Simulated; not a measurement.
**TiH3BrClO2F: molecular dynamics (part 1 of 3)**

The run: molecular dynamics of TiH3BrClO2F. Method and program: RHF/def2-SVP.

It belongs to a series of runs on one base structure; here: dynamics from the highest image of the converged band. Figures and captions count atoms from 1; the log counts them from 0 in places.

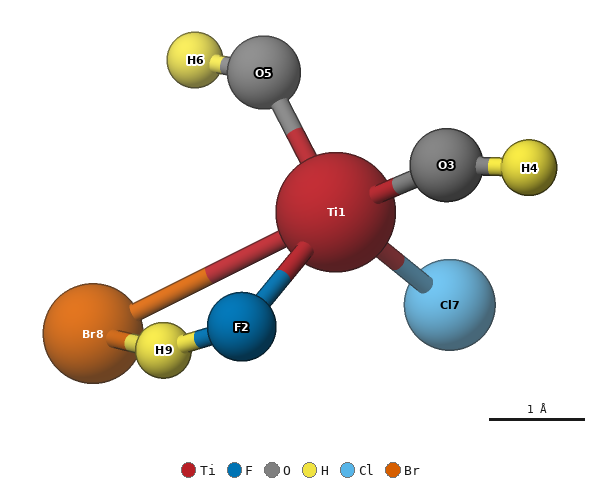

**Figure 1.** The input geometry (ball-and-stick view, seen at a tilt; atoms are numbered from 1 in the order of the input). Sticks mark near contacts.

Input:
```yaml
crystal:
  periodic: [false, false, false]
  atoms:
    - { symbol: Ti, position_ang: [-0.183785, -0.171188, -0.096831] }
    - { symbol: F, position_ang: [-0.168783, -0.395568, 1.850996] }
    - { symbol: O, position_ang: [1.515069, -0.029663, -0.287789] }
    - { symbol: H, position_ang: [2.362589, -0.376142, -0.526063] }
    - { symbol: O, position_ang: [-0.815818, 1.296707, -0.75864] }
    - { symbol: H, position_ang: [-1.712746, 1.607064, -0.794284] }
    - { symbol: Cl, position_ang: [-0.695268, -1.97059, -1.267308] }
    - { symbol: Br, position_ang: [-2.855135, -0.266243, 1.35757] }
    - { symbol: H, position_ang: [-1.269222, -0.381077, 2.00535] }
basis:
  gaussian: { orbitals: def2-SVP }
hamiltonian:
  xc: hf
md:
  timestep: 0.5
  n_steps: 200
  ensemble: nve
  temperature: 100.0
  initial_velocities: maxwell_boltzmann
  seed: 2576
```

Run on 4 threads of AMD EPYC (Zen 5), 16 GiB of memory available, shared host.

Launch command:
```bash
dft run input.yaml --threads 4 --pin off --max-ram 5120MiB --backend cpu --events-out ev --progress --plain --runs-dir out
```

The program's output:
```
Engine: dft, x86_64-unknown-linux-gnu
Functional definition: HF
  exchange = exact_x
  correlation = 0
1490 factors; integrals over basis functions are off by at most 3.5e-4 eV
mean field evaluation 1: about -112391.4004 eV, gradient 6.5e1 eV
mean field evaluation 2: about -112391.5109 eV, gradient 6.5e1 eV
mean field evaluation 4: about -112400.6115 eV, gradient 6.8e0 eV
mean field evaluation 8: about -112400.7561 eV, gradient 7.8e-1 eV
mean field -112400.75953021 eV, -4130.6517247640 hartree, gradient 5.6e-5 eV, S^2 0.000000; 0 other end points of the search recorded, 0 dependent functions left out
the calculation of the forces begins
reference -112400.75953021 eV, -4130.6517247640 hartree; 51, 51 occupied and 87, 87 virtual orbitals, 1490 factors
md step     0: t =     0.00 fs  T =   100.0 K  F+E_penalty+E_count = -112400.75953021 eV  E_kin = 0.090482 eV  conserved = -112400.66904821 eV  (43 SCF iters)
these checks for a lower state are left out or cut short: starts, cluster_reference, orbital_swaps, neighbouring_geometries, increment
1490 factors; integrals over basis functions are off by at most 3.5e-4 eV
mean field evaluation 16: about -112400.5655 eV, gradient 3.8e-3 eV
mean field -112400.75696021 eV, -4130.6516303181 hartree, gradient 1.2e-5 eV, S^2 0.000000; 0 other end points of the search recorded, 0 dependent functions left out
the calculation of the forces begins
reference -112400.75696021 eV, -4130.6516303181 hartree; 51, 51 occupied and 87, 87 virtual orbitals, 1490 factors
md step     1: t =     0.50 fs  T =    97.3 K  F+E_penalty+E_count = -112400.75696021 eV  E_kin = 0.087999 eV  conserved = -112400.66896093 eV  (45 SCF iters)
[... from here on the SCF iterations and repeated set-up lines of each step are left out, up to the last step ...]
md step     2: t =     1.00 fs  T =    90.6 K  F+E_penalty+E_count = -112400.75069902 eV  E_kin = 0.081970 eV  conserved = -112400.66872875 eV  (45 SCF iters)
md step     3: t =     1.50 fs  T =    83.8 K  F+E_penalty+E_count = -112400.74432314 eV  E_kin = 0.075830 eV  conserved = -112400.66849274 eV  (45 SCF iters)
md step     4: t =     2.00 fs  T =    80.7 K  F+E_penalty+E_count = -112400.74143574 eV  E_kin = 0.073027 eV  conserved = -112400.66840905 eV  (44 SCF iters)
md step     5: t =     2.50 fs  T =    82.6 K  F+E_penalty+E_count = -112400.74331268 eV  E_kin = 0.074779 eV  conserved = -112400.66853336 eV  (44 SCF iters)
md step     6: t =     3.00 fs  T =    87.6 K  F+E_penalty+E_count = -112400.74806790 eV  E_kin = 0.079290 eV  conserved = -112400.66877756 eV  (44 SCF iters)
md step     7: t =     3.50 fs  T =    91.7 K  F+E_penalty+E_count = -112400.75196742 eV  E_kin = 0.082986 eV  conserved = -112400.66898152 eV  (44 SCF iters)
md step     8: t =     4.00 fs  T =    91.5 K  F+E_penalty+E_count = -112400.75185377 eV  E_kin = 0.082827 eV  conserved = -112400.66902660 eV  (44 SCF iters)
md step     9: t =     4.50 fs  T =    86.3 K  F+E_penalty+E_count = -112400.74698881 eV  E_kin = 0.078091 eV  conserved = -112400.66889788 eV  (44 SCF iters)
md step    10: t =     5.00 fs  T =    78.1 K  F+E_penalty+E_count = -112400.73932564 eV  E_kin = 0.070651 eV  conserved = -112400.66867423 eV  (44 SCF iters)
md step    11: t =     5.50 fs  T =    70.5 K  F+E_penalty+E_count = -112400.73230909 eV  E_kin = 0.063832 eV  conserved = -112400.66847730 eV  (44 SCF iters)
md step    12: t =     6.00 fs  T =    66.9 K  F+E_penalty+E_count = -112400.72898463 eV  E_kin = 0.060574 eV  conserved = -112400.66841058 eV  (44 SCF iters)
md step    13: t =     6.50 fs  T =    68.4 K  F+E_penalty+E_count = -112400.73038333 eV  E_kin = 0.061874 eV  conserved = -112400.66850924 eV  (44 SCF iters)
md step    14: t =     7.00 fs  T =    73.2 K  F+E_penalty+E_count = -112400.73497478 eV  E_kin = 0.066253 eV  conserved = -112400.66872208 eV  (44 SCF iters)
md step    15: t =     7.50 fs  T =    78.0 K  F+E_penalty+E_count = -112400.73947655 eV  E_kin = 0.070543 eV  conserved = -112400.66893371 eV  (44 SCF iters)
md step    16: t =     8.00 fs  T =    79.2 K  F+E_penalty+E_count = -112400.74065537 eV  E_kin = 0.071635 eV  conserved = -112400.66902054 eV  (44 SCF iters)
md step    17: t =     8.50 fs  T =    75.5 K  F+E_penalty+E_count = -112400.73723045 eV  E_kin = 0.068311 eV  conserved = -112400.66891937 eV  (44 SCF iters)
md step    18: t =     9.00 fs  T =    68.7 K  F+E_penalty+E_count = -112400.73081746 eV  E_kin = 0.062142 eV  conserved = -112400.66867588 eV  (44 SCF iters)
md step    19: t =     9.50 fs  T =    62.7 K  F+E_penalty+E_count = -112400.72518232 eV  E_kin = 0.056746 eV  conserved = -112400.66843639 eV  (70 SCF iters)
md step    20: t =    10.00 fs  T =    61.5 K  F+E_penalty+E_count = -112400.72399336 eV  E_kin = 0.055635 eV  conserved = -112400.66835807 eV  (44 SCF iters)
md step    21: t =    10.50 fs  T =    66.3 K  F+E_penalty+E_count = -112400.72844851 eV  E_kin = 0.059957 eV  conserved = -112400.66849136 eV  (44 SCF iters)
md step    22: t =    11.00 fs  T =    74.9 K  F+E_penalty+E_count = -112400.73652114 eV  E_kin = 0.067782 eV  conserved = -112400.66873878 eV  (44 SCF iters)
md step    23: t =    11.50 fs  T =    83.4 K  F+E_penalty+E_count = -112400.74441881 eV  E_kin = 0.075485 eV  conserved = -112400.66893349 eV  (43 SCF iters)
md step    24: t =    12.00 fs  T =    88.6 K  F+E_penalty+E_count = -112400.74911480 eV  E_kin = 0.080157 eV  conserved = -112400.66895811 eV  (44 SCF iters)
md step    25: t =    12.50 fs  T =    89.9 K  F+E_penalty+E_count = -112400.75018074 eV  E_kin = 0.081375 eV  conserved = -112400.66880547 eV  (44 SCF iters)
md step    26: t =    13.00 fs  T =    89.9 K  F+E_penalty+E_count = -112400.74993832 eV  E_kin = 0.081373 eV  conserved = -112400.66856488 eV  (44 SCF iters)
md step    27: t =    13.50 fs  T =    92.5 K  F+E_penalty+E_count = -112400.75210084 eV  E_kin = 0.083735 eV  conserved = -112400.66836535 eV  (44 SCF iters)
md step    28: t =    14.00 fs  T =   101.1 K  F+E_penalty+E_count = -112400.75977646 eV  E_kin = 0.091466 eV  conserved = -112400.66831081 eV  (44 SCF iters)
md step    29: t =    14.50 fs  T =   116.5 K  F+E_penalty+E_count = -112400.77385475 eV  E_kin = 0.105423 eV  conserved = -112400.66843141 eV  (44 SCF iters)
md step    30: t =    15.00 fs  T =   136.9 K  F+E_penalty+E_count = -112400.79254192 eV  E_kin = 0.123869 eV  conserved = -112400.66867296 eV  (43 SCF iters)
md step    31: t =    15.50 fs  T =   158.4 K  F+E_penalty+E_count = -112400.81223551 eV  E_kin = 0.143313 eV  conserved = -112400.66892273 eV  (43 SCF iters)
md step    32: t =    16.00 fs  T =   177.1 K  F+E_penalty+E_count = -112400.82929594 eV  E_kin = 0.160227 eV  conserved = -112400.66906875 eV  (43 SCF iters)
md step    33: t =    16.50 fs  T =   190.9 K  F+E_penalty+E_count = -112400.84179904 eV  E_kin = 0.172737 eV  conserved = -112400.66906162 eV  (43 SCF iters)
md step    34: t =    17.00 fs  T =   200.4 K  F+E_penalty+E_count = -112400.85028074 eV  E_kin = 0.181326 eV  conserved = -112400.66895474 eV  (43 SCF iters)
md step    35: t =    17.50 fs  T =   207.8 K  F+E_penalty+E_count = -112400.85688701 eV  E_kin = 0.188007 eV  conserved = -112400.66888002 eV  (43 SCF iters)
md step    36: t =    18.00 fs  T =   214.9 K  F+E_penalty+E_count = -112400.86335161 eV  E_kin = 0.194407 eV  conserved = -112400.66894456 eV  (43 SCF iters)
md step    37: t =    18.50 fs  T =   221.3 K  F+E_penalty+E_count = -112400.86936810 eV  E_kin = 0.200250 eV  conserved = -112400.66911825 eV  (43 SCF iters)
md step    38: t =    19.00 fs  T =   225.2 K  F+E_penalty+E_count = -112400.87298890 eV  E_kin = 0.203756 eV  conserved = -112400.66923259 eV  (43 SCF iters)
md step    39: t =    19.50 fs  T =   225.4 K  F+E_penalty+E_count = -112400.87305576 eV  E_kin = 0.203938 eV  conserved = -112400.66911804 eV  (43 SCF iters)
md step    40: t =    20.00 fs  T =   224.3 K  F+E_penalty+E_count = -112400.87168444 eV  E_kin = 0.202931 eV  conserved = -112400.66875311 eV  (44 SCF iters)
md step    41: t =    20.50 fs  T =   227.9 K  F+E_penalty+E_count = -112400.87456191 eV  E_kin = 0.206253 eV  conserved = -112400.66830877 eV  (44 SCF iters)
md step    42: t =    21.00 fs  T =   243.6 K  F+E_penalty+E_count = -112400.88844814 eV  E_kin = 0.220407 eV  conserved = -112400.66804100 eV  (45 SCF iters)
md step    43: t =    21.50 fs  T =   275.5 K  F+E_penalty+E_count = -112400.91739651 eV  E_kin = 0.249268 eV  conserved = -112400.66812872 eV  (45 SCF iters)
md step    44: t =    22.00 fs  T =   322.2 K  F+E_penalty+E_count = -112400.96006141 eV  E_kin = 0.291490 eV  conserved = -112400.66857183 eV  (45 SCF iters)
md step    45: t =    22.50 fs  T =   376.3 K  F+E_penalty+E_count = -112401.00964488 eV  E_kin = 0.340442 eV  conserved = -112400.66920304 eV  (44 SCF iters)
md step    46: t =    23.00 fs  T =   427.3 K  F+E_penalty+E_count = -112401.05637958 eV  E_kin = 0.386593 eV  conserved = -112400.66978667 eV  (44 SCF iters)
md step    47: t =    23.50 fs  T =   465.4 K  F+E_penalty+E_count = -112401.09117489 eV  E_kin = 0.421063 eV  conserved = -112400.67011214 eV  (44 SCF iters)
md step    48: t =    24.00 fs  T =   485.0 K  F+E_penalty+E_count = -112401.10889006 eV  E_kin = 0.438815 eV  conserved = -112400.67007542 eV  (44 SCF iters)
md step    49: t =    24.50 fs  T =   486.7 K  F+E_penalty+E_count = -112401.11005953 eV  E_kin = 0.440361 eV  conserved = -112400.66969812 eV  (45 SCF iters)
md step    50: t =    25.00 fs  T =   476.8 K  F+E_penalty+E_count = -112401.10053832 eV  E_kin = 0.431400 eV  conserved = -112400.66913811 eV  (44 SCF iters)
md step    51: t =    25.50 fs  T =   464.6 K  F+E_penalty+E_count = -112401.08904233 eV  E_kin = 0.420414 eV  conserved = -112400.66862860 eV  (71 SCF iters)
md step    52: t =    26.00 fs  T =   458.9 K  F+E_penalty+E_count = -112401.08354943 eV  E_kin = 0.415192 eV  conserved = -112400.66835793 eV  (43 SCF iters)
md step    53: t =    26.50 fs  T =   464.2 K  F+E_penalty+E_count = -112401.08841030 eV  E_kin = 0.420051 eV  conserved = -112400.66835972 eV  (44 SCF iters)
md step    54: t =    27.00 fs  T =   481.1 K  F+E_penalty+E_count = -112401.10378555 eV  E_kin = 0.435268 eV  conserved = -112400.66851737 eV  (44 SCF iters)
md step    55: t =    27.50 fs  T =   506.9 K  F+E_penalty+E_count = -112401.12735334 eV  E_kin = 0.458676 eV  conserved = -112400.66867747 eV  (44 SCF iters)
md step    56: t =    28.00 fs  T =   539.2 K  F+E_penalty+E_count = -112401.15667875 eV  E_kin = 0.487867 eV  conserved = -112400.66881140 eV  (44 SCF iters)
md step    57: t =    28.50 fs  T =   576.2 K  F+E_penalty+E_count = -112401.19023854 eV  E_kin = 0.521384 eV  conserved = -112400.66885468 eV  (43 SCF iters)
md step    58: t =    29.00 fs  T =   617.1 K  F+E_penalty+E_count = -112401.22728676 eV  E_kin = 0.558335 eV  conserved = -112400.66895149 eV  (44 SCF iters)
md step    59: t =    29.50 fs  T =   659.8 K  F+E_penalty+E_count = -112401.26622537 eV  E_kin = 0.597039 eV  conserved = -112400.66918661 eV  (44 SCF iters)
md step    60: t =    30.00 fs  T =   700.5 K  F+E_penalty+E_count = -112401.30336638 eV  E_kin = 0.633803 eV  conserved = -112400.66956290 eV  (43 SCF iters)
md step    61: t =    30.50 fs  T =   732.7 K  F+E_penalty+E_count = -112401.33291244 eV  E_kin = 0.662949 eV  conserved = -112400.66996385 eV  (44 SCF iters)
md step    62: t =    31.00 fs  T =   749.9 K  F+E_penalty+E_count = -112401.34875150 eV  E_kin = 0.678568 eV  conserved = -112400.67018309 eV  (43 SCF iters)
md step    63: t =    31.50 fs  T =   748.8 K  F+E_penalty+E_count = -112401.34758974 eV  E_kin = 0.677563 eV  conserved = -112400.67002641 eV  (43 SCF iters)
md step    64: t =    32.00 fs  T =   732.1 K  F+E_penalty+E_count = -112401.33184788 eV  E_kin = 0.662397 eV  conserved = -112400.66945078 eV  (44 SCF iters)
md step    65: t =    32.50 fs  T =   709.1 K  F+E_penalty+E_count = -112401.31023060 eV  E_kin = 0.641572 eV  conserved = -112400.66865882 eV  (44 SCF iters)
md step    66: t =    33.00 fs  T =   692.5 K  F+E_penalty+E_count = -112401.29463793 eV  E_kin = 0.626596 eV  conserved = -112400.66804234 eV  (43 SCF iters)
md step    67: t =    33.50 fs  T =   692.2 K  F+E_penalty+E_count = -112401.29431597 eV  E_kin = 0.626357 eV  conserved = -112400.66795909 eV  (43 SCF iters)
md step    68: t =    34.00 fs  T =   709.6 K  F+E_penalty+E_count = -112401.31057339 eV  E_kin = 0.642097 eV  conserved = -112400.66847653 eV  (44 SCF iters)
md step    69: t =    34.50 fs  T =   736.5 K  F+E_penalty+E_count = -112401.33573931 eV  E_kin = 0.666423 eV  conserved = -112400.66931641 eV  (43 SCF iters)
md step    70: t =    35.00 fs  T =   759.4 K  F+E_penalty+E_count = -112401.35721417 eV  E_kin = 0.687163 eV  conserved = -112400.67005107 eV  (42 SCF iters)
md step    71: t =    35.50 fs  T =   766.4 K  F+E_penalty+E_count = -112401.36383378 eV  E_kin = 0.693463 eV  conserved = -112400.67037064 eV  (43 SCF iters)
md step    72: t =    36.00 fs  T =   752.0 K  F+E_penalty+E_count = -112401.35063574 eV  E_kin = 0.680423 eV  conserved = -112400.67021270 eV  (43 SCF iters)
md step    73: t =    36.50 fs  T =   718.7 K  F+E_penalty+E_count = -112401.31997238 eV  E_kin = 0.650250 eV  conserved = -112400.66972252 eV  (42 SCF iters)
md step    74: t =    37.00 fs  T =   674.5 K  F+E_penalty+E_count = -112401.27941493 eV  E_kin = 0.610281 eV  conserved = -112400.66913396 eV  (42 SCF iters)
md step    75: t =    37.50 fs  T =   629.4 K  F+E_penalty+E_count = -112401.23817446 eV  E_kin = 0.569514 eV  conserved = -112400.66866045 eV  (42 SCF iters)
md step    76: t =    38.00 fs  T =   591.7 K  F+E_penalty+E_count = -112401.20376463 eV  E_kin = 0.535344 eV  conserved = -112400.66842098 eV  (45 SCF iters)
md step    77: t =    38.50 fs  T =   565.5 K  F+E_penalty+E_count = -112401.18009479 eV  E_kin = 0.511680 eV  conserved = -112400.66841498 eV  (45 SCF iters)
md step    78: t =    39.00 fs  T =   551.4 K  F+E_penalty+E_count = -112401.16743654 eV  E_kin = 0.498893 eV  conserved = -112400.66854401 eV  (44 SCF iters)
md step    79: t =    39.50 fs  T =   547.3 K  F+E_penalty+E_count = -112401.16392123 eV  E_kin = 0.495246 eV  conserved = -112400.66867512 eV  (45 SCF iters)
md step    80: t =    40.00 fs  T =   551.3 K  F+E_penalty+E_count = -112401.16757050 eV  E_kin = 0.498848 eV  conserved = -112400.66872229 eV  (44 SCF iters)
md step    81: t =    40.50 fs  T =   562.4 K  F+E_penalty+E_count = -112401.17759082 eV  E_kin = 0.508881 eV  conserved = -112400.66871029 eV  (45 SCF iters)
md step    82: t =    41.00 fs  T =   580.5 K  F+E_penalty+E_count = -112401.19397704 eV  E_kin = 0.525208 eV  conserved = -112400.66876921 eV  (44 SCF iters)
md step    83: t =    41.50 fs  T =   604.0 K  F+E_penalty+E_count = -112401.21554888 eV  E_kin = 0.546507 eV  conserved = -112400.66904173 eV  (45 SCF iters)
md step    84: t =    42.00 fs  T =   628.2 K  F+E_penalty+E_count = -112401.23794192 eV  E_kin = 0.568416 eV  conserved = -112400.66952562 eV  (47 SCF iters)
md step    85: t =    42.50 fs  T =   645.1 K  F+E_penalty+E_count = -112401.25371437 eV  E_kin = 0.583689 eV  conserved = -112400.67002528 eV  (43 SCF iters)
md step    86: t =    43.00 fs  T =   646.6 K  F+E_penalty+E_count = -112401.25533189 eV  E_kin = 0.585088 eV  conserved = -112400.67024381 eV  (44 SCF iters)
md step    87: t =    43.50 fs  T =   629.5 K  F+E_penalty+E_count = -112401.23958479 eV  E_kin = 0.569599 eV  conserved = -112400.66998539 eV  (43 SCF iters)
md step    88: t =    44.00 fs  T =   598.3 K  F+E_penalty+E_count = -112401.21061273 eV  E_kin = 0.541350 eV  conserved = -112400.66926322 eV  (44 SCF iters)
md step    89: t =    44.50 fs  T =   564.9 K  F+E_penalty+E_count = -112401.17949261 eV  E_kin = 0.511120 eV  conserved = -112400.66837242 eV  (43 SCF iters)
```

Time and hardware: the run behind this (9 atoms in its input) needed 3 min on 4 threads of AMD EPYC 9R45 (Zen 5). The machine was shared with other jobs. The program was a development build.
